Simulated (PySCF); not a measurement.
# Excited-state calculation, with input and output: C$_{6}$H$_{3}$F$_{3}$O

The run: excited-state calculation of C$_{6}$H$_{3}$F$_{3}$O (2,4,6-trifluorophenol), SMILES Oc1c(F)cc(F)cc1F. Method and program: TDDFT revPBE/STO-3G, vertical, gas phase, core orbitals frozen in the response (PySCF 2.14.0).

The geometry comes from this level: GFN2-xTB. It belongs to a series of runs on one base structure; here: revPBE/STO-3G; 12 states.

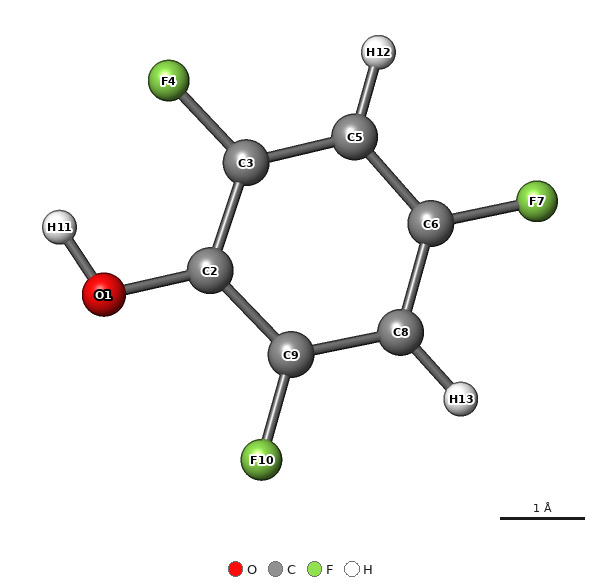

**Figure 1.** The input geometry (ball-and-stick view, seen at a tilt; atoms are numbered from 1 in the order of the input). Bond lengths as drawn: C–C 1.38 to 1.40 Å, C–F 1.34 to 1.35 Å, C–H 1.08 Å, C–O 1.35 Å and H–O 0.97 Å.

Results in brief:

| quantity | value |
| --- | --- |
| outcome | converged |
| total energy | −596.812829 hartree |
| HOMO | −2.00 eV |
| LUMO | 2.22 eV |
| dipole moment | 1.37 D |
| mean polarisability | 42.61 a.u. |
| lowest singlet excitation | 4.82 eV |
| hardware | 1 CPU thread, shared host |
| wall time | 11 s |
| peak memory | 0.54 GiB |

Settings chosen away from the usual ones: revPBE/STO-3G; 12 states.

Input file:
```
{"job": {"kind": "uv", "xc": "revPBE", "basis": "STO-3G", "nstates": 12, "ntriplets": 5, "tda": false}, "charge": 0, "multiplicity": 1}
O      2.450280     0.374345    -0.351277
C      1.126450     0.199043    -0.172617
C      0.581994    -0.975517     0.348522
F      1.450933    -1.959604     0.679625
C     -0.771168    -1.169042     0.535697
C     -1.620498    -0.135615     0.183996
F     -2.942887    -0.292205     0.352882
C     -1.145315     1.054358    -0.338070
C      0.217337     1.206592    -0.509181
F      0.681672     2.357373    -1.013513
H      2.929300    -0.416991    -0.067870
H     -1.144798    -2.094018     0.941768
H     -1.817689     1.851767    -0.607690
```

The first line tells a small driver script what to run in PySCF; the rest is the geometry in Å.

Launch command:
```bash
OMP_NUM_THREADS=1 python <driver script> task.json out
```

Output:
```
coarse grid: 12720 points
cycle   1  E = -596.7318723671  dE =  2.087e+00  |g| = 7.029e-01  |ddm| = 5.516e+00
cycle   2  E = -595.9455896527  dE =  7.863e-01  |g| = 1.877e+00  |ddm| = 2.999e+00
cycle   3  E = -596.8675732752  dE = -9.220e-01  |g| = 2.725e-01  |ddm| = 2.300e+00
cycle   4  E = -596.8899043408  dE = -2.233e-02  |g| = 1.285e-01  |ddm| = 6.576e-01
cycle   5  E = -596.8960761173  dE = -6.172e-03  |g| = 4.396e-02  |ddm| = 2.640e-01
cycle   6  E = -596.8966866959  dE = -6.106e-04  |g| = 9.561e-03  |ddm| = 7.008e-02
cycle   7  E = -596.8967202048  dE = -3.351e-05  |g| = 2.731e-03  |ddm| = 1.861e-02
cycle   8  E = -596.8967226490  dE = -2.444e-06  |g| = 7.588e-04  |ddm| = 5.171e-03
final grid: 129384 points
cycle   9  E = -596.8127976088  dE =  6.730e-06  |g| = 9.526e-03  |ddm| = 2.864e-02
cycle  10  E = -596.8126986554  dE =  9.895e-05  |g| = 1.922e-02  |ddm| = 4.563e-02
cycle  11  E = -596.8128280469  dE = -1.294e-04  |g| = 1.753e-03  |ddm| = 3.216e-02
cycle  12  E = -596.8128292570  dE = -1.210e-06  |g| = 3.760e-04  |ddm| = 3.603e-03
cycle  13  E = -596.8128293098  dE = -5.277e-08  |g| = 1.137e-04  |ddm| = 7.222e-04
cycle  14  E = -596.8128293137  dE = -3.961e-09  |g| = 1.975e-05  |ddm| = 1.717e-04
cycle  15  E = -596.8128293138  dE = -9.709e-11  |g| = 1.227e-05  |ddm| = 4.763e-05
```

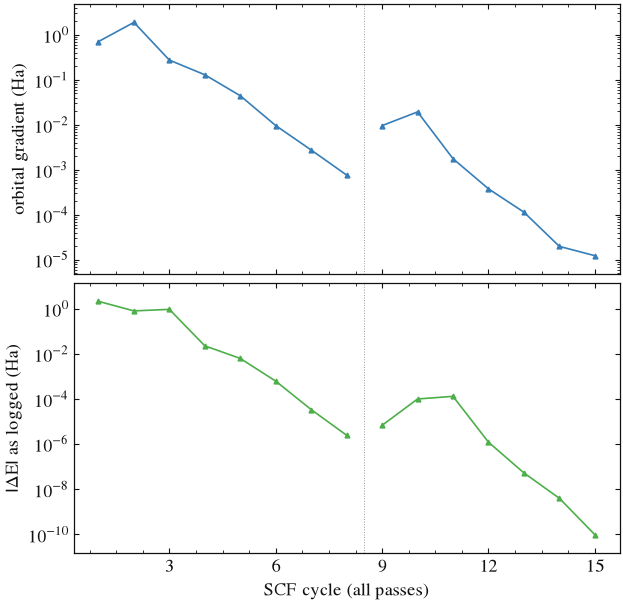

**Figure 2.** Convergence of the self-consistent field: orbital gradient and size of the energy change against the SCF cycle. The dotted line marks the change from a coarse to the final integration grid. The first 8 cycles use a coarse grid, the final grid takes over at cycle 9, and the field converges after 15 cycles in all.

```
converged SCF energy = -596.8128293138

Static polarisability (au): isotropic 42.613, principal 6.885 54.850 66.104

Singlet excitations
state   eV       nm        f      main configurations
  1   4.8163    257.4   0.02785   H->L 0.79, H-1->L+1 0.20
  2   6.0324    205.5   0.12009   H->L+1 0.83
  3   6.1334    202.1   0.00018   H-2->L 1.00
  4   6.4618    191.9   0.00025   H-2->L+1 0.99
  5   6.6381    186.8   0.00207   H-4->L 0.99
  6   6.7393    184.0   0.01005   H-3->L 0.83, H-1->L 0.08
  7   6.7869    182.7   0.19857   H-1->L+1 0.65, H->L 0.14
  8   6.9206    179.2   0.00023   H-4->L+1 0.77, H-5->L 0.22
  9   6.9353    178.8   0.10410   H-1->L 0.55, H-3->L+1 0.20
 10   6.9507    178.4   0.00109   H-5->L 0.77, H-4->L+1 0.22
 11   7.2420    171.2   0.00193   H-5->L+1 0.99
 12   7.5020    165.3   0.00318   H->L+2 0.98

Triplet excitations (Tamm-Dancoff, eV): 3.9763 3.9936 4.7501 5.4281 5.9423
```

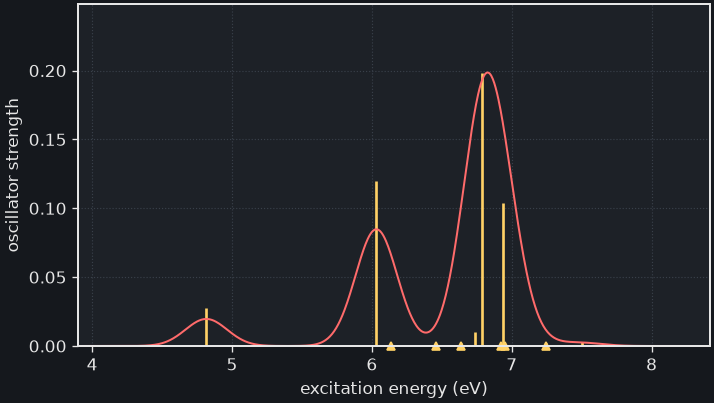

**Figure 3.** Computed excitations as sticks (degenerate states added up, dark ones marked on the axis), with a Gaussian envelope of 0.35 eV full width at half maximum, scaled to the tallest. Of the 12 states the lowest lies at 4.82 eV (f = 0.028); the strongest line is at 6.79 eV, or 183 nm (f = 0.199).

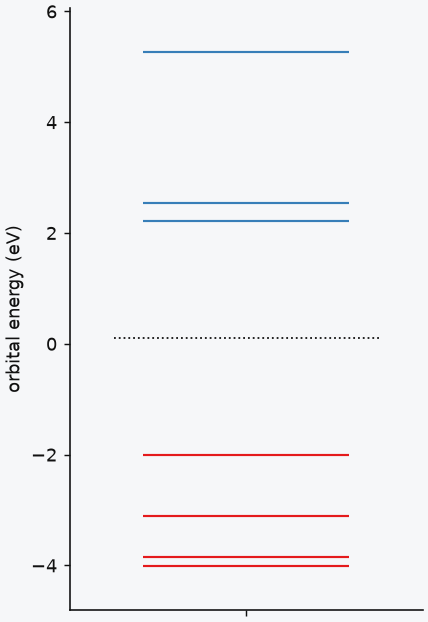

**Figure 4.** Orbital energies near the frontier; the dotted line parts filled from empty levels, and levels within 0.02 eV of each other stand side by side. Highest filled −2.00 eV, lowest empty 2.22 eV, 4.22 eV apart.

Hardware: one thread of Arm Neoverse V1. The machine was shared with other jobs.
